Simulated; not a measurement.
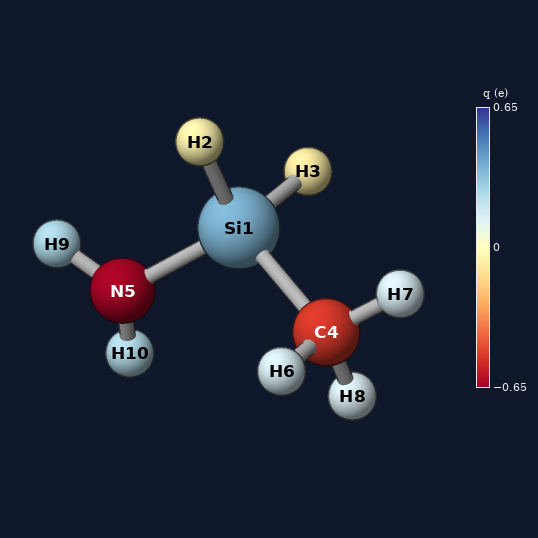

Atoms are coloured by their Mulliken charges. Computed geometry: PBE0-D4/def2-TZVP optimisation. Level of theory: RKS PBE0-D4/def2-TZVP.

**Which atom carries the highest charge (most positive or least negative)?**

Si1 (0.36 e).

**And the lowest?**

N5 (−0.63 e).

List the Mulliken charges.

| atom | value (e) |
| --- | --- |
| Si1 | 0.36 |
| H2 | −0.05 |
| H3 | −0.07 |
| C4 | −0.49 |
| N5 | −0.63 |
| H6 | 0.14 |
| H7 | 0.14 |
| H8 | 0.13 |
| H9 | 0.24 |
| H10 | 0.23 |

Mulliken values depend strongly on the basis set and can even reverse the polarity of a bond.

Run time: the PBE0-D4/def2-TZVP vibrational analysis behind this (10 atoms in its input) took 29 s (wall time) on 8 threads of Arm Neoverse V1. The host was shared, and the program was a development build.
